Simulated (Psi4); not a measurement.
# C6H6 (Benzvalene) at TPSS/heavy-aug-cc-pVDZ (density fitting, sweep point 3)

Aim: the vertical electron affinity of C6H6 (Benzvalene) at TPSS/heavy-aug-cc-pVDZ (density fitting, sweep point 3), from 2 runs. The job is set up through a Python script.

The calculation is run with Psi4 1.11.

2 further runs of the same task are left out: 1 that didn't finish, 1 set aside as unsound or not needed.

### Step 1. The system as given

The species is C6H6 (12 atoms), meant as a singlet with charge 0. As SMILES, `C1=CC2C3C1C23`. The coordinates come from a PBE0-D4/def2-TZVP relaxation. This is one conformer, not always the lowest.

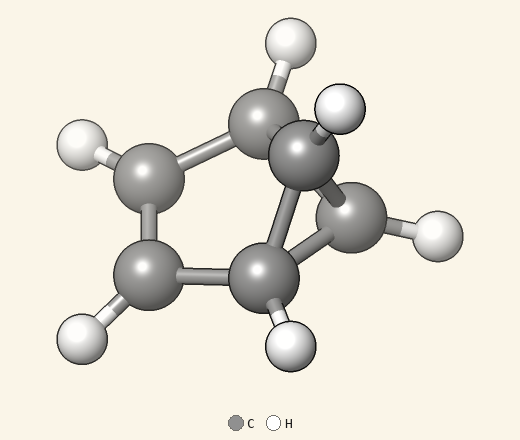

Viewed from a chosen angle; carbon grey, hydrogen white.

### Step 2. A single-point energy at TPSS/heavy-aug-cc-pVDZ (density fitting, sweep point 3)

File job.py:

```python
import psi4

psi4.set_memory('1600 MB')
psi4.set_num_threads(1)
psi4.core.set_output_file('c6h6.out', False)

molecule = psi4.geometry("""
C     -0.524790    -1.200480    -0.595490
C     -0.082000    -1.277450     0.657690
C      0.395270     0.103330     1.000410
C      0.887780     0.776570    -0.265960
C     -0.314560     0.226720    -1.008650
C     -0.425830     1.110400     0.218640
H     -0.950080    -1.977870    -1.213180
H     -0.056260    -2.133250     1.316240
H      0.817850     0.372370     1.960410
H      1.761520     1.350110    -0.539440
H     -0.576140     0.614680    -1.985180
H     -0.932760     2.034850     0.454530
symmetry c1
""")

psi4.set_options({
    'basis': 'heavy-aug-cc-pVDZ',
    'reference': 'rks',
    'puream': True,
    'scf_type': 'df',
    'dft_radial_points': 99,
    'dft_spherical_points': 590,
})

e_tot = psi4.energy('tpss', molecule=molecule)
print(f'tpss energy: {e_tot:.10f} Eh')
```

Command:

```sh
$ python job.py
```

c6h6.out (excerpt; [...] marks lines left out):

```text
[...]
  Running in c1 symmetry.
[...]
  Nuclear repulsion =  215.354489485938529
[...]
  Multiplicity = 1
[...]
  Nalpha       = 21
  Nbeta        = 21
[...]
    Number of basis functions: 168
[...]
   @DF-RKS iter   1:  -231.42600894646446    6.85963e-01   6.88688e-03 DIIS/ADIIS
[...]
   @DF-RKS iter   9:  -232.20063460986501   -2.18201e-07   5.08628e-07 DIIS
[...]
    Orbital Energies [Eh]
    ---------------------
    Doubly Occupied:
       1A    -10.018102     2A    -10.018098     3A    -10.012738
       4A    -10.012467     5A     -9.985920     6A     -9.985265
       7A     -0.889093     8A     -0.703818     9A     -0.642237
      10A     -0.531673    11A     -0.509744    12A     -0.500385
      13A     -0.490606    14A     -0.422427    15A     -0.346169
      16A     -0.341632    17A     -0.335874    18A     -0.319225
      19A     -0.268155    20A     -0.236846    21A     -0.190154
[...]
  @DF-RKS Final Energy:  -232.20063460986501
   => Energetics <=
    Nuclear Repulsion Energy =            215.3544894859385295
    One-Electron Energy =                -737.6183942055862417
    Two-Electron Energy =                 324.9702639455737767
    DFT Exchange-Correlation Energy =     -34.9069938357910843
    Empirical Dispersion Energy =           0.0000000000000000
    VV10 Nonlocal Energy =                  0.0000000000000000
    Total Energy =                       -232.2006346098650056
[...]
 Multipole Moments:
 ------------------------------------------------------------------------------------
     Multipole            Electronic (a.u.)      Nuclear  (a.u.)        Total (a.u.)
 ------------------------------------------------------------------------------------
 L = 1.  Multiply by 2.5417464519 to convert [e a0] to [Debye]
 Dipole X            :         -0.0193647            0.1109238            0.0915592
 Dipole Y            :         -0.0779116            0.4512714            0.3733597
 Dipole Z            :          0.0020035           -0.0114677           -0.0094643
 Magnitude           :                                                    0.3845389
[...]
```

Standard output:

```text
tpss energy: -232.2006346099 Eh
```

Wall time 1.9 min (1 thread of Intel Xeon Platinum 8488C (Sapphire Rapids), shared host); peak memory 1.4 GiB.

### Step 3. The doublet anion

File job.py:

```python
import psi4

psi4.set_memory(1600000000)
psi4.set_num_threads(1)
psi4.core.set_output_file('psi4.out', False)

mol = psi4.geometry("""
-1 2
C     -0.524790    -1.200480    -0.595490
C     -0.082000    -1.277450     0.657690
C      0.395270     0.103330     1.000410
C      0.887780     0.776570    -0.265960
C     -0.314560     0.226720    -1.008650
C     -0.425830     1.110400     0.218640
H     -0.950080    -1.977870    -1.213180
H     -0.056260    -2.133250     1.316240
H      0.817850     0.372370     1.960410
H      1.761520     1.350110    -0.539440
H     -0.576140     0.614680    -1.985180
H     -0.932760     2.034850     0.454530
units angstrom
symmetry c1
""")

psi4.set_options(dict(reference='uks', puream=True, scf_type='df', dft_radial_points=99, dft_spherical_points=590, maxiter=100))

E = psi4.energy("tpss/heavy-aug-cc-pVDZ")
print(f'total energy {E:.8f} hartree = {E * 27.211386:.5f} eV')
```

Command:

```sh
$ python job.py
```

psi4.out (excerpt; [...] marks lines left out):

```text
[...]
  Running in c1 symmetry.
[...]
  Nuclear repulsion =  215.354489485938529
[...]
  Multiplicity = 2
[...]
  Nalpha       = 22
  Nbeta        = 21
[...]
    Number of basis functions: 168
[...]
   @DF-UKS iter   1:  -230.95062236774277    1.16135e+00   8.28923e-03 DIIS/ADIIS
[...]
   @DF-UKS iter  13:  -232.15997739937899   -2.35113e-07   4.29565e-07 DIIS
[...]
   @S^2 Observed:                7.501026515E-01
[...]
    Orbital Energies [Eh]
    ---------------------
    Alpha Occupied:
       1A     -9.884671     2A     -9.884667     3A     -9.873789
       4A     -9.873516     5A     -9.865768     6A     -9.865112
       7A     -0.755294     8A     -0.579372     9A     -0.511432
      10A     -0.391885    11A     -0.378681    12A     -0.377227
      13A     -0.358651    14A     -0.292486    15A     -0.217327
      16A     -0.215601    17A     -0.203551    18A     -0.193416
      19A     -0.134588    20A     -0.101655    21A     -0.065509
      22A      0.087715
    Alpha Virtual:
      23A      0.099452    24A      0.099834    25A      0.100587
[...]
  @DF-UKS Final Energy:  -232.15997739937899
   => Energetics <=
    Nuclear Repulsion Energy =            215.3544894859385295
    One-Electron Energy =                -743.0450550932119995
    Two-Electron Energy =                 330.5292408287078842
    DFT Exchange-Correlation Energy =     -34.9986526208134165
    Empirical Dispersion Energy =           0.0000000000000000
    VV10 Nonlocal Energy =                  0.0000000000000000
    Total Energy =                       -232.1599773993789881
[...]
 Multipole Moments:
 ------------------------------------------------------------------------------------
     Multipole            Electronic (a.u.)      Nuclear  (a.u.)        Total (a.u.)
 ------------------------------------------------------------------------------------
 L = 1.  Multiply by 2.5417464519 to convert [e a0] to [Debye]
 Dipole X            :         -0.9105136            0.1109238           -0.7995898
 Dipole Y            :         -3.7155327            0.4512714           -3.2642613
 Dipole Z            :          0.0932820           -0.0114677            0.0818143
 Magnitude           :                                                    3.3617613
[...]
```

On the terminal:

```text
total energy -232.15997740 hartree = -6317.39476 eV
```

It took 4.3 min on 1 thread of Intel Xeon Platinum 8488C (Sapphire Rapids), shared host; peak memory 1.4 GiB.

### Step 4. What came out

Level: TPSS/heavy-aug-cc-pVDZ (density fitting, sweep point 3).

| quantity | value |
| --- | --- |
| singlet C6H6: total energy | -232.20063 Eh |
| singlet C6H6: dipole moment | 0.98 D |
| singlet C6H6: HOMO energy | -5.17 eV |
| singlet C6H6: LUMO energy | -0.56 eV |
| singlet C6H6: HOMO–LUMO gap | 4.62 eV |
| doublet anion: total energy | -232.15998 Eh |
| doublet anion: HOMO energy (highest over α and β) | 2.39 eV |
| doublet anion: LUMO energy (lowest over α and β) | 2.71 eV |
| doublet anion: ⟨S²⟩ | 0.750 |
| vertical electron affinity (to the doublet anion) | -1.106 eV |

The anion lies 1.11 eV (107 kJ/mol) above the neutral: the electron isn't bound at this level, and such a value depends on the basis. The HOMO (doublet anion) lies at positive energy, 2.39 eV, as semi-local functionals often give for anions; only total energies tell whether the electron is bound.
